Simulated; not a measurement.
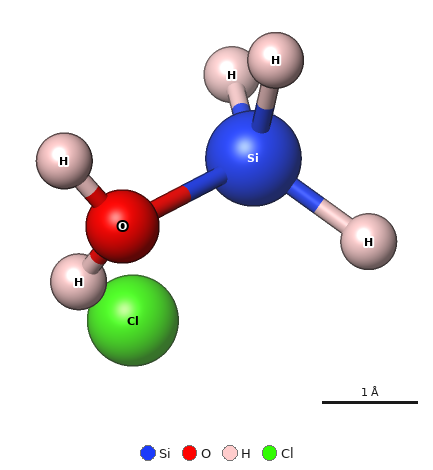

Figure 1. The input geometry (ball-and-stick view, seen at a tilt).

SiH5ClO: molecular dynamics (part 1 of 4)

SiH5ClO, computed with RKS PBE-D4/cc-pVDZ.

It belongs to a series of runs on one base structure; here: dynamics from the highest image of the converged band.

### The input
```yaml
crystal:
  periodic: [false, false, false]
  atoms:
    - { symbol: Si, position_ang: [0.094965, -0.197249, -0.055239] }
    - { symbol: O, position_ang: [0.107941, -0.050271, 1.920122] }
    - { symbol: H, position_ang: [-0.793099, -0.00772, 2.308889] }
    - { symbol: H, position_ang: [1.365493, 0.361011, -0.616148] }
    - { symbol: H, position_ang: [-0.863605, 0.994052, 0.013059] }
    - { symbol: H, position_ang: [-0.692514, -1.174976, -0.883629] }
    - { symbol: Cl, position_ang: [1.285163, -2.169992, 0.816604] }
    - { symbol: H, position_ang: [0.529754, -0.985454, 2.071145] }
basis:
  gaussian: { orbitals: cc-pVDZ }
hamiltonian:
  xc: pbe
  dispersion: d4
md:
  timestep: 0.5
  n_steps: 200
  ensemble: nve
  temperature: 100.0
  initial_velocities: maxwell_boltzmann
  seed: 5918
```

Run as:
```bash
dft run input.yaml --threads 1 --pin off --max-ram 2048MiB --backend cpu --events-out ev --progress --plain --runs-dir out
```

### Log
```
Engine: dft, aarch64-unknown-linux-gnu
Functional definition: PBE
  parameter kappa = 0.804
  parameter beta = 0.06672455060314922
  exchange = pbe_x(kappa = kappa, mu = beta*pi^2/3)
  correlation = pbe_c(beta = beta)
927 factors; their error is unknown
mean field evaluation 1: about -22513.9385 eV, gradient 4.3e1 eV
mean field evaluation 2: about -22505.2237 eV, gradient 8.2e1 eV
mean field evaluation 4: about -22517.3485 eV, gradient 4.0e0 eV
mean field evaluation 8: about -22517.3967 eV, gradient 4.3e-2 eV
mean field evaluation 16: about -22517.3571 eV, gradient 2.0e-5 eV
mean field -22517.35714815 eV, -827.4976123816 hartree, gradient 2.0e-5 eV, S^2 0.000000; 0 other end points of the search recorded, 0 dependent functions left out
the calculation of the forces begins
reference -22517.35717944 eV, -827.4976135315 hartree; 22, 22 occupied and 53, 53 virtual orbitals, 927 factors
md step     0: t =     0.00 fs  T =   100.0 K  F+E_penalty+E_count = -22517.49705937 eV  E_kin = 0.077556 eV  conserved = -22517.41950337 eV  (24 SCF iters)
these checks for a lower state are left out or cut short: starts, cluster_reference, orbital_swaps, neighbouring_geometries, increment
927 factors; their error is unknown
mean field -22517.35563783 eV, -827.4975568786 hartree, gradient 1.2e-5 eV, S^2 0.000000; 0 other end points of the search recorded, 0 dependent functions left out
the calculation of the forces begins
reference -22517.35566912 eV, -827.4975580284 hartree; 22, 22 occupied and 53, 53 virtual orbitals, 927 factors
md step     1: t =     0.50 fs  T =    98.1 K  F+E_penalty+E_count = -22517.49554852 eV  E_kin = 0.076070 eV  conserved = -22517.41947886 eV  (28 SCF iters)
[... from here on the SCF iterations and repeated set-up lines of each step are left out, up to the last step ...]
md step     2: t =     1.00 fs  T =    92.7 K  F+E_penalty+E_count = -22517.49133305 eV  E_kin = 0.071904 eV  conserved = -22517.41942932 eV  (28 SCF iters)
md step     3: t =     1.50 fs  T =    84.8 K  F+E_penalty+E_count = -22517.48516440 eV  E_kin = 0.065797 eV  conserved = -22517.41936771 eV  (28 SCF iters)
md step     4: t =     2.00 fs  T =    75.7 K  F+E_penalty+E_count = -22517.47799436 eV  E_kin = 0.058687 eV  conserved = -22517.41930761 eV  (28 SCF iters)
md step     5: t =     2.50 fs  T =    66.4 K  F+E_penalty+E_count = -22517.47076057 eV  E_kin = 0.051501 eV  conserved = -22517.41925982 eV  (27 SCF iters)
md step     6: t =     3.00 fs  T =    58.0 K  F+E_penalty+E_count = -22517.46421588 eV  E_kin = 0.044986 eV  conserved = -22517.41922978 eV  (27 SCF iters)
md step     7: t =     3.50 fs  T =    51.1 K  F+E_penalty+E_count = -22517.45884013 eV  E_kin = 0.039623 eV  conserved = -22517.41921715 eV  (27 SCF iters)
md step     8: t =     4.00 fs  T =    45.9 K  F+E_penalty+E_count = -22517.45484213 eV  E_kin = 0.035625 eV  conserved = -22517.41921716 eV  (28 SCF iters)
md step     9: t =     4.50 fs  T =    42.6 K  F+E_penalty+E_count = -22517.45223141 eV  E_kin = 0.033008 eV  conserved = -22517.41922331 eV  (29 SCF iters)
md step    10: t =     5.00 fs  T =    40.9 K  F+E_penalty+E_count = -22517.45091767 eV  E_kin = 0.031687 eV  conserved = -22517.41923052 eV  (29 SCF iters)
md step    11: t =     5.50 fs  T =    40.7 K  F+E_penalty+E_count = -22517.45078881 eV  E_kin = 0.031551 eV  conserved = -22517.41923747 eV  (28 SCF iters)
md step    12: t =     6.00 fs  T =    41.9 K  F+E_penalty+E_count = -22517.45173089 eV  E_kin = 0.032484 eV  conserved = -22517.41924719 eV  (28 SCF iters)
md step    13: t =     6.50 fs  T =    44.3 K  F+E_penalty+E_count = -22517.45358374 eV  E_kin = 0.034319 eV  conserved = -22517.41926474 eV  (28 SCF iters)
md step    14: t =     7.00 fs  T =    47.4 K  F+E_penalty+E_count = -22517.45606601 eV  E_kin = 0.036773 eV  conserved = -22517.41929345 eV  (29 SCF iters)
md step    15: t =     7.50 fs  T =    50.8 K  F+E_penalty+E_count = -22517.45872799 eV  E_kin = 0.039397 eV  conserved = -22517.41933144 eV  (29 SCF iters)
md step    16: t =     8.00 fs  T =    53.7 K  F+E_penalty+E_count = -22517.46098377 eV  E_kin = 0.041613 eV  conserved = -22517.41937073 eV  (29 SCF iters)
md step    17: t =     8.50 fs  T =    55.2 K  F+E_penalty+E_count = -22517.46223482 eV  E_kin = 0.042835 eV  conserved = -22517.41940005 eV  (26 SCF iters)
md step    18: t =     9.00 fs  T =    55.0 K  F+E_penalty+E_count = -22517.46204560 eV  E_kin = 0.042637 eV  conserved = -22517.41940906 eV  (29 SCF iters)
md step    19: t =     9.50 fs  T =    52.7 K  F+E_penalty+E_count = -22517.46030293 eV  E_kin = 0.040910 eV  conserved = -22517.41939247 eV  (29 SCF iters)
md step    20: t =    10.00 fs  T =    48.9 K  F+E_penalty+E_count = -22517.45729464 eV  E_kin = 0.037942 eV  conserved = -22517.41935238 eV  (29 SCF iters)
md step    21: t =    10.50 fs  T =    44.3 K  F+E_penalty+E_count = -22517.45367422 eV  E_kin = 0.034377 eV  conserved = -22517.41929766 eV  (29 SCF iters)
md step    22: t =    11.00 fs  T =    40.1 K  F+E_penalty+E_count = -22517.45031892 eV  E_kin = 0.031077 eV  conserved = -22517.41924160 eV  (23 SCF iters)
md step    23: t =    11.50 fs  T =    37.3 K  F+E_penalty+E_count = -22517.44812033 eV  E_kin = 0.028922 eV  conserved = -22517.41919814 eV  (23 SCF iters)
md step    24: t =    12.00 fs  T =    36.9 K  F+E_penalty+E_count = -22517.44776509 eV  E_kin = 0.028587 eV  conserved = -22517.41917829 eV  (23 SCF iters)
md step    25: t =    12.50 fs  T =    39.2 K  F+E_penalty+E_count = -22517.44956504 eV  E_kin = 0.030378 eV  conserved = -22517.41918675 eV  (23 SCF iters)
md step    26: t =    13.00 fs  T =    44.1 K  F+E_penalty+E_count = -22517.45338534 eV  E_kin = 0.034165 eV  conserved = -22517.41922068 eV  (29 SCF iters)
md step    27: t =    13.50 fs  T =    50.8 K  F+E_penalty+E_count = -22517.45869072 eV  E_kin = 0.039420 eV  conserved = -22517.41927064 eV  (28 SCF iters)
md step    28: t =    14.00 fs  T =    58.5 K  F+E_penalty+E_count = -22517.46469289 eV  E_kin = 0.045369 eV  conserved = -22517.41932385 eV  (29 SCF iters)
md step    29: t =    14.50 fs  T =    66.0 K  F+E_penalty+E_count = -22517.47054768 eV  E_kin = 0.051179 eV  conserved = -22517.41936888 eV  (28 SCF iters)
md step    30: t =    15.00 fs  T =    72.4 K  F+E_penalty+E_count = -22517.47553141 eV  E_kin = 0.056132 eV  conserved = -22517.41939940 eV  (28 SCF iters)
md step    31: t =    15.50 fs  T =    77.0 K  F+E_penalty+E_count = -22517.47914074 eV  E_kin = 0.059726 eV  conserved = -22517.41941496 eV  (28 SCF iters)
md step    32: t =    16.00 fs  T =    79.5 K  F+E_penalty+E_count = -22517.48110088 eV  E_kin = 0.061682 eV  conserved = -22517.41941925 eV  (28 SCF iters)
md step    33: t =    16.50 fs  T =    79.8 K  F+E_penalty+E_count = -22517.48131299 eV  E_kin = 0.061897 eV  conserved = -22517.41941621 eV  (29 SCF iters)
md step    34: t =    17.00 fs  T =    77.9 K  F+E_penalty+E_count = -22517.47979821 eV  E_kin = 0.060391 eV  conserved = -22517.41940708 eV  (29 SCF iters)
md step    35: t =    17.50 fs  T =    73.9 K  F+E_penalty+E_count = -22517.47668123 eV  E_kin = 0.057291 eV  conserved = -22517.41939004 eV  (29 SCF iters)
md step    36: t =    18.00 fs  T =    68.1 K  F+E_penalty+E_count = -22517.47221696 eV  E_kin = 0.052854 eV  conserved = -22517.41936289 eV  (26 SCF iters)
md step    37: t =    18.50 fs  T =    61.2 K  F+E_penalty+E_count = -22517.46682479 eV  E_kin = 0.047499 eV  conserved = -22517.41932556 eV  (28 SCF iters)
md step    38: t =    19.00 fs  T =    53.9 K  F+E_penalty+E_count = -22517.46108787 eV  E_kin = 0.041806 eV  conserved = -22517.41928182 eV  (29 SCF iters)
md step    39: t =    19.50 fs  T =    47.0 K  F+E_penalty+E_count = -22517.45569323 eV  E_kin = 0.036455 eV  conserved = -22517.41923870 eV  (29 SCF iters)
md step    40: t =    20.00 fs  T =    41.4 K  F+E_penalty+E_count = -22517.45132116 eV  E_kin = 0.032117 eV  conserved = -22517.41920432 eV  (29 SCF iters)
md step    41: t =    20.50 fs  T =    37.8 K  F+E_penalty+E_count = -22517.44851584 eV  E_kin = 0.029330 eV  conserved = -22517.41918554 eV  (22 SCF iters)
md step    42: t =    21.00 fs  T =    36.6 K  F+E_penalty+E_count = -22517.44757592 eV  E_kin = 0.028390 eV  conserved = -22517.41918597 eV  (22 SCF iters)
md step    43: t =    21.50 fs  T =    37.8 K  F+E_penalty+E_count = -22517.44849603 eV  E_kin = 0.029291 eV  conserved = -22517.41920512 eV  (22 SCF iters)
md step    44: t =    22.00 fs  T =    40.9 K  F+E_penalty+E_count = -22517.45097460 eV  E_kin = 0.031736 eV  conserved = -22517.41923854 eV  (28 SCF iters)
md step    45: t =    22.50 fs  T =    45.4 K  F+E_penalty+E_count = -22517.45448502 eV  E_kin = 0.035206 eV  conserved = -22517.41927903 eV  (28 SCF iters)
md step    46: t =    23.00 fs  T =    50.4 K  F+E_penalty+E_count = -22517.45839035 eV  E_kin = 0.039072 eV  conserved = -22517.41931874 eV  (28 SCF iters)
md step    47: t =    23.50 fs  T =    55.1 K  F+E_penalty+E_count = -22517.46206855 eV  E_kin = 0.042717 eV  conserved = -22517.41935139 eV  (28 SCF iters)
md step    48: t =    24.00 fs  T =    58.8 K  F+E_penalty+E_count = -22517.46501211 eV  E_kin = 0.045638 eV  conserved = -22517.41937399 eV  (29 SCF iters)
md step    49: t =    24.50 fs  T =    61.2 K  F+E_penalty+E_count = -22517.46687634 eV  E_kin = 0.047489 eV  conserved = -22517.41938684 eV  (28 SCF iters)
md step    50: t =    25.00 fs  T =    62.0 K  F+E_penalty+E_count = -22517.46747599 eV  E_kin = 0.048084 eV  conserved = -22517.41939175 eV  (28 SCF iters)
md step    51: t =    25.50 fs  T =    61.1 K  F+E_penalty+E_count = -22517.46675749 eV  E_kin = 0.047368 eV  conserved = -22517.41938965 eV  (28 SCF iters)
md step    52: t =    26.00 fs  T =    58.5 K  F+E_penalty+E_count = -22517.46478511 eV  E_kin = 0.045406 eV  conserved = -22517.41937873 eV  (28 SCF iters)
md step    53: t =    26.50 fs  T =    54.7 K  F+E_penalty+E_count = -22517.46176482 eV  E_kin = 0.042409 eV  conserved = -22517.41935574 eV  (28 SCF iters)
md step    54: t =    27.00 fs  T =    50.0 K  F+E_penalty+E_count = -22517.45808922 eV  E_kin = 0.038770 eV  conserved = -22517.41931916 eV  (29 SCF iters)
md step    55: t =    27.50 fs  T =    45.2 K  F+E_penalty+E_count = -22517.45435632 eV  E_kin = 0.035084 eV  conserved = -22517.41927238 eV  (28 SCF iters)
md step    56: t =    28.00 fs  T =    41.4 K  F+E_penalty+E_count = -22517.45131398 eV  E_kin = 0.032089 eV  conserved = -22517.41922465 eV  (25 SCF iters)
md step    57: t =    28.50 fs  T =    39.4 K  F+E_penalty+E_count = -22517.44971705 eV  E_kin = 0.030528 eV  conserved = -22517.41918862 eV  (21 SCF iters)
md step    58: t =    29.00 fs  T =    39.9 K  F+E_penalty+E_count = -22517.45013264 eV  E_kin = 0.030957 eV  conserved = -22517.41917586 eV  (23 SCF iters)
md step    59: t =    29.50 fs  T =    43.3 K  F+E_penalty+E_count = -22517.45276178 eV  E_kin = 0.033569 eV  conserved = -22517.41919234 eV  (22 SCF iters)
md step    60: t =    30.00 fs  T =    49.1 K  F+E_penalty+E_count = -22517.45734563 eV  E_kin = 0.038110 eV  conserved = -22517.41923613 eV  (28 SCF iters)
md step    61: t =    30.50 fs  T =    56.6 K  F+E_penalty+E_count = -22517.46319363 eV  E_kin = 0.043896 eV  conserved = -22517.41929778 eV  (28 SCF iters)
md step    62: t =    31.00 fs  T =    64.4 K  F+E_penalty+E_count = -22517.46932891 eV  E_kin = 0.049966 eV  conserved = -22517.41936309 eV  (28 SCF iters)
md step    63: t =    31.50 fs  T =    71.3 K  F+E_penalty+E_count = -22517.47470950 eV  E_kin = 0.055292 eV  conserved = -22517.41941708 eV  (28 SCF iters)
md step    64: t =    32.00 fs  T =    76.1 K  F+E_penalty+E_count = -22517.47846378 eV  E_kin = 0.059016 eV  conserved = -22517.41944798 eV  (28 SCF iters)
md step    65: t =    32.50 fs  T =    78.2 K  F+E_penalty+E_count = -22517.48007731 eV  E_kin = 0.060627 eV  conserved = -22517.41945030 eV  (28 SCF iters)
md step    66: t =    33.00 fs  T =    77.4 K  F+E_penalty+E_count = -22517.47948196 eV  E_kin = 0.060056 eV  conserved = -22517.41942629 eV  (28 SCF iters)
md step    67: t =    33.50 fs  T =    74.3 K  F+E_penalty+E_count = -22517.47702484 eV  E_kin = 0.057640 eV  conserved = -22517.41938478 eV  (28 SCF iters)
md step    68: t =    34.00 fs  T =    69.6 K  F+E_penalty+E_count = -22517.47333129 eV  E_kin = 0.053993 eV  conserved = -22517.41933831 eV  (28 SCF iters)
md step    69: t =    34.50 fs  T =    64.2 K  F+E_penalty+E_count = -22517.46911147 eV  E_kin = 0.049813 eV  conserved = -22517.41929856 eV  (29 SCF iters)
md step    70: t =    35.00 fs  T =    58.9 K  F+E_penalty+E_count = -22517.46498126 eV  E_kin = 0.045709 eV  conserved = -22517.41927182 eV  (28 SCF iters)
md step    71: t =    35.50 fs  T =    54.3 K  F+E_penalty+E_count = -22517.46136128 eV  E_kin = 0.042103 eV  conserved = -22517.41925796 eV  (27 SCF iters)
md step    72: t =    36.00 fs  T =    50.6 K  F+E_penalty+E_count = -22517.45847540 eV  E_kin = 0.039223 eV  conserved = -22517.41925223 eV  (29 SCF iters)
md step    73: t =    36.50 fs  T =    47.9 K  F+E_penalty+E_count = -22517.45642238 eV  E_kin = 0.037174 eV  conserved = -22517.41924837 eV  (29 SCF iters)
md step    74: t =    37.00 fs  T =    46.4 K  F+E_penalty+E_count = -22517.45526651 eV  E_kin = 0.036023 eV  conserved = -22517.41924306 eV  (29 SCF iters)
md step    75: t =    37.50 fs  T =    46.2 K  F+E_penalty+E_count = -22517.45509005 eV  E_kin = 0.035853 eV  conserved = -22517.41923691 eV  (25 SCF iters)
md step    76: t =    38.00 fs  T =    47.4 K  F+E_penalty+E_count = -22517.45598503 eV  E_kin = 0.036751 eV  conserved = -22517.41923382 eV  (28 SCF iters)
md step    77: t =    38.50 fs  T =    50.0 K  F+E_penalty+E_count = -22517.45799367 eV  E_kin = 0.038755 eV  conserved = -22517.41923893 eV  (28 SCF iters)
md step    78: t =    39.00 fs  T =    53.9 K  F+E_penalty+E_count = -22517.46103082 eV  E_kin = 0.041775 eV  conserved = -22517.41925580 eV  (28 SCF iters)
md step    79: t =    39.50 fs  T =    58.7 K  F+E_penalty+E_count = -22517.46482889 eV  E_kin = 0.045544 eV  conserved = -22517.41928472 eV  (29 SCF iters)
md step    80: t =    40.00 fs  T =    64.0 K  F+E_penalty+E_count = -22517.46893576 eV  E_kin = 0.049614 eV  conserved = -22517.41932171 eV  (29 SCF iters)
md step    81: t =    40.50 fs  T =    68.9 K  F+E_penalty+E_count = -22517.47277934 eV  E_kin = 0.053420 eV  conserved = -22517.41935892 eV  (29 SCF iters)
md step    82: t =    41.00 fs  T =    72.7 K  F+E_penalty+E_count = -22517.47579073 eV  E_kin = 0.056404 eV  conserved = -22517.41938682 eV  (29 SCF iters)
md step    83: t =    41.50 fs  T =    75.0 K  F+E_penalty+E_count = -22517.47755445 eV  E_kin = 0.058158 eV  conserved = -22517.41939672 eV  (29 SCF iters)
md step    84: t =    42.00 fs  T =    75.5 K  F+E_penalty+E_count = -22517.47794068 eV  E_kin = 0.058556 eV  conserved = -22517.41938437 eV  (29 SCF iters)
md step    85: t =    42.50 fs  T =    74.5 K  F+E_penalty+E_count = -22517.47716899 eV  E_kin = 0.057817 eV  conserved = -22517.41935167 eV  (29 SCF iters)
md step    86: t =    43.00 fs  T =    72.8 K  F+E_penalty+E_count = -22517.47577354 eV  E_kin = 0.056467 eV  conserved = -22517.41930683 eV  (29 SCF iters)
md step    87: t =    43.50 fs  T =    71.2 K  F+E_penalty+E_count = -22517.47447272 eV  E_kin = 0.055211 eV  conserved = -22517.41926156 eV  (29 SCF iters)
md step    88: t =    44.00 fs  T =    70.6 K  F+E_penalty+E_count = -22517.47398578 eV  E_kin = 0.054759 eV  conserved = -22517.41922706 eV  (29 SCF iters)
md step    89: t =    44.50 fs  T =    71.8 K  F+E_penalty+E_count = -22517.47485910 eV  E_kin = 0.055649 eV  conserved = -22517.41921048 eV  (29 SCF iters)
md step    90: t =    45.00 fs  T =    75.0 K  F+E_penalty+E_count = -22517.47735553 eV  E_kin = 0.058142 eV  conserved = -22517.41921362 eV  (29 SCF iters)
md step    91: t =    45.50 fs  T =    80.2 K  F+E_penalty+E_count = -22517.48142758 eV  E_kin = 0.062194 eV  conserved = -22517.41923362 eV  (29 SCF iters)
md step    92: t =    46.00 fs  T =    87.0 K  F+E_penalty+E_count = -22517.48676173 eV  E_kin = 0.067497 eV  conserved = -22517.41926509 eV  (28 SCF iters)
md step    93: t =    46.50 fs  T =    94.8 K  F+E_penalty+E_count = -22517.49286223 eV  E_kin = 0.073560 eV  conserved = -22517.41930210 eV  (25 SCF iters)
md step    94: t =    47.00 fs  T =   102.9 K  F+E_penalty+E_count = -22517.49914351 eV  E_kin = 0.079804 eV  conserved = -22517.41933937 eV  (29 SCF iters)
md step    95: t =    47.50 fs  T =   110.4 K  F+E_penalty+E_count = -22517.50501143 eV  E_kin = 0.085639 eV  conserved = -22517.41937286 eV  (29 SCF iters)
md step    96: t =    48.00 fs  T =   116.7 K  F+E_penalty+E_count = -22517.50992551 eV  E_kin = 0.090526 eV  conserved = -22517.41939973 eV  (29 SCF iters)
md step    97: t =    48.50 fs  T =   121.2 K  F+E_penalty+E_count = -22517.51344341 eV  E_kin = 0.094026 eV  conserved = -22517.41941790 eV  (29 SCF iters)
md step    98: t =    49.00 fs  T =   123.6 K  F+E_penalty+E_count = -22517.51525507 eV  E_kin = 0.095829 eV  conserved = -22517.41942570 eV  (29 SCF iters)
md step    99: t =    49.50 fs  T =   123.5 K  F+E_penalty+E_count = -22517.51521378 eV  E_kin = 0.095792 eV  conserved = -22517.41942128 eV  (28 SCF iters)
md step   100: t =    50.00 fs  T =   121.2 K  F+E_penalty+E_count = -22517.51336885 eV  E_kin = 0.093966 eV  conserved = -22517.41940293 eV  (29 SCF iters)
md step   101: t =    50.50 fs  T =   116.8 K  F+E_penalty+E_count = -22517.50999390 eV  E_kin = 0.090624 eV  conserved = -22517.41937035 eV  (28 SCF iters)
md step   102: t =    51.00 fs  T =   111.2 K  F+E_penalty+E_count = -22517.50559287 eV  E_kin = 0.086267 eV  conserved = -22517.41932580 eV  (28 SCF iters)
md step   103: t =    51.50 fs  T =   105.2 K  F+E_penalty+E_count = -22517.50086291 eV  E_kin = 0.081588 eV  conserved = -22517.41927512 eV  (28 SCF iters)
md step   104: t =    52.00 fs  T =    99.8 K  F+E_penalty+E_count = -22517.49660050 eV  E_kin = 0.077373 eV  conserved = -22517.41922715 eV  (23 SCF iters)
md step   105: t =    52.50 fs  T =    95.9 K  F+E_penalty+E_count = -22517.49356127 eV  E_kin = 0.074370 eV  conserved = -22517.41919129 eV  (23 SCF iters)
md step   106: t =    53.00 fs  T =    94.3 K  F+E_penalty+E_count = -22517.49231154 eV  E_kin = 0.073137 eV  conserved = -22517.41917424 eV  (23 SCF iters)
md step   107: t =    53.50 fs  T =    95.3 K  F+E_penalty+E_count = -22517.49312316 eV  E_kin = 0.073946 eV  conserved = -22517.41917748 eV  (23 SCF iters)
md step   108: t =    54.00 fs  T =    99.0 K  F+E_penalty+E_count = -22517.49594923 eV  E_kin = 0.076752 eV  conserved = -22517.41919718 eV  (22 SCF iters)
md step   109: t =    54.50 fs  T =   104.8 K  F+E_penalty+E_count = -22517.50048229 eV  E_kin = 0.081256 eV  conserved = -22517.41922651 eV  (23 SCF iters)
md step   110: t =    55.00 fs  T =   112.2 K  F+E_penalty+E_count = -22517.50626023 eV  E_kin = 0.087001 eV  conserved = -22517.41925890 eV  (28 SCF iters)
md step   111: t =    55.50 fs  T =   120.5 K  F+E_penalty+E_count = -22517.51277122 eV  E_kin = 0.093481 eV  conserved = -22517.41929021 eV  (28 SCF iters)
```

The PBE-D4/cc-pVDZ dynamics run behind this (8 atoms in its input) took 7 min of wall time on one thread of Arm Neoverse V1, with a peak memory of 0.11 GiB. The host was shared, so the time is rough. The program was a development build.
